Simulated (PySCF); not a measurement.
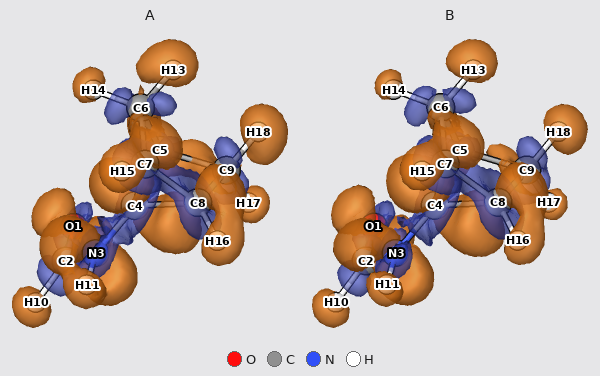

Figure 1: C7H9NO, charge +1, doublet, SMILES `[O+]=CN[C@@]12[CH]3C[CH]1[CH]2C3`. The two Fukui functions at ±0.02 e/Å³ (orange positive, blue negative).

Computed with PySCF, B3LYP/6-31+G*, geometry: GFN2-xTB. No frequency check shows the geometry to be a minimum. GFN2-xTB doesn't know the spin state, so this open-shell geometry is rough.

**Why do the two look alike?**

The electron leaves from or enters the same singly occupied orbital. A is f⁻, B is f⁺. f⁻ (Hirshfeld-condensed) is largest on N3 (0.10), O1 (0.10) and C7 and C8 (0.08 each); the vertical ionisation energy is 13.59 eV (to the singlet dication, which needn't be its lowest state). f⁺ (Hirshfeld-condensed) is largest on O1 (0.10), C7 and C8 (0.09 each) and N3 (0.08); the vertical electron affinity is 7.19 eV (to the singlet neutral species, which needn't be its lowest state).

Cost of the run: 4.1 min on 1 thread of Intel(R) Xeon(R) Processor @ 2.50GHz (Skylake/Cascade Lake), with other jobs on the host, peak memory 0.97 GiB.
